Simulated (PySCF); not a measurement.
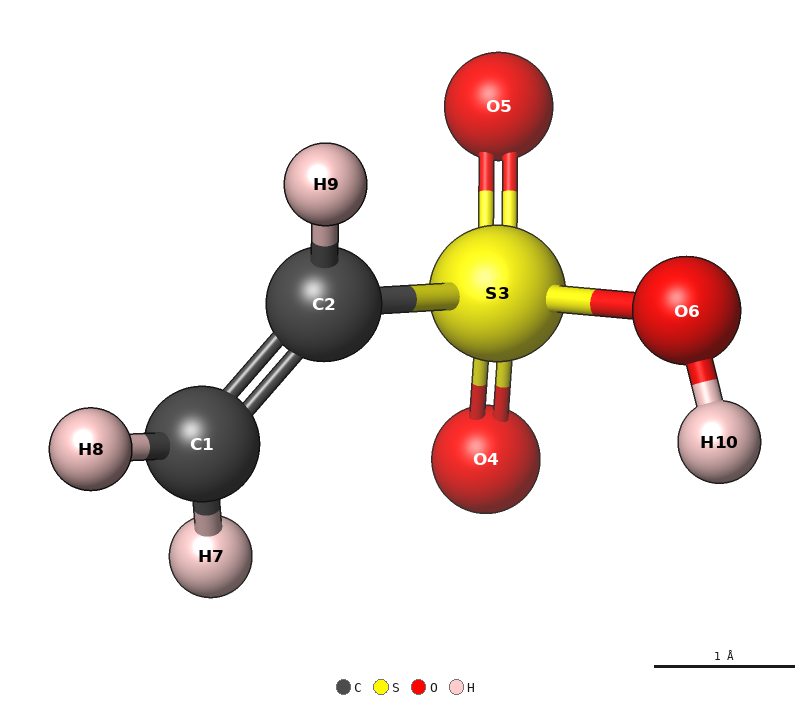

Atoms carry their numbers in the input. The computed structure is the end point of a PBE0-D3(BJ)/def2-SVP optimisation. No frequency run is at hand to confirm it as a minimum.

Give the bond lengths.

```tsv
bond	length (Å)	order
C1–C2	1.329	double
C1–H7	1.094	single
C1–H8	1.093	single
C2–S3	1.761	single
C2–H9	1.093	single
S3–O4	1.452	double
S3–O5	1.442	double
S3–O6	1.623	single
O6–H10	0.970	single
```

Cost: the PBE0-D3(BJ)/def2-SVP geometry optimisation behind this (10 atoms in its input) took 65 s of wall time on one thread of Arm Neoverse V1, with a peak memory of 0.44 GiB. The host was shared, so the time is rough.
